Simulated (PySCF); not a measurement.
Consider C$_{6}$H$_{3}$BrF (SMILES Fc1[c]cc(Br)cc1) (doublet).

Input file:

```
{"job": {"kind": "epr", "basis": "pcH-1"}, "charge": 0, "multiplicity": 2}
F     -2.817798    -0.641580    -0.102707
C     -1.494277    -0.442754    -0.058123
C     -0.594513    -1.471128    -0.057303
C      0.752132    -1.309058    -0.013454
C      1.230728     0.002458     0.034156
Br     3.107347     0.304199     0.095450
C      0.357379     1.077375     0.036189
C     -1.006448     0.861487    -0.010028
H      1.435034    -2.144073    -0.014108
H      0.743777     2.084145     0.074239
H     -1.707936     1.681600    -0.010274
```

Command:

```sh
OMP_NUM_THREADS=1 python probes_run.py task.json out
```

Geometry: GFN2-xTB.

Level of theory: PySCF, UKS B3LYP, def2-TZVP-core on Br, pcH-1 on C F H, non-relativistic, mean-field spin-orbit, GIAO.

Predict the electron density, electron localisation function and spin density between the atoms.

C–F (1.34 Å): ρ at the midpoint is about 2.3 e/Å³; the ELF peaks at about 0.85 between the atoms: a polar covalent bond.
C–C (1.36 Å): ρ is about 2.2 e/Å³ halfway; the ELF peaks at about 0.95 between the atoms (localised, covalent bonding).
C–Br (1.90 Å): ρ is about 1.1 e/Å³ halfway; the ELF peaks at about 0.90 between the atoms (a covalent bond).
C–H (1.08 Å): the density is about 2.1 e/Å³ at the midpoint; the ELF climbs to about 1 towards the hydrogen, as it does in any bond to H: a covalent bond by its length.
The unpaired spin (1 electron) lies mostly on C3 (about 0.8), in electrons by Hirshfeld's partition.

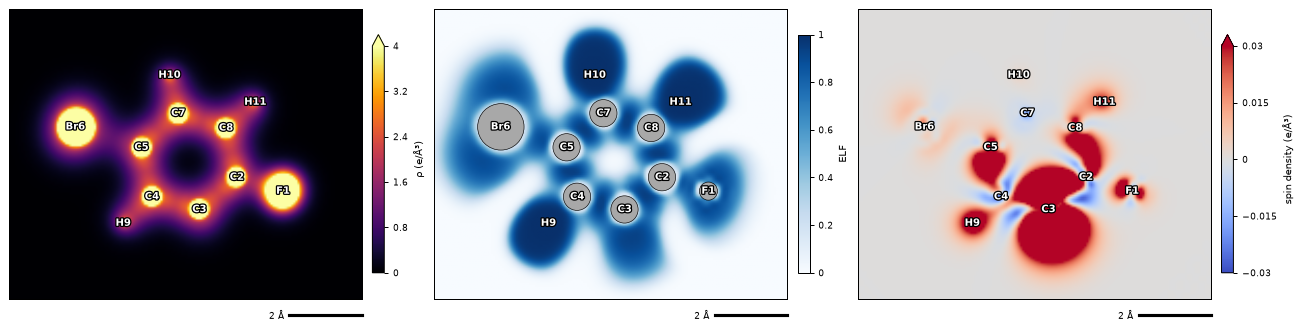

Computed electron density, electron localisation function and spin density on the molecular plane, in this order. Grey discs cover the atomic cores in the ELF map. 

The PySCF run behind this (11 atoms in its input) took 4.3 min on one thread of Arm Neoverse N1, with a peak memory of 1.4 GiB. The host was shared, so the time is rough.
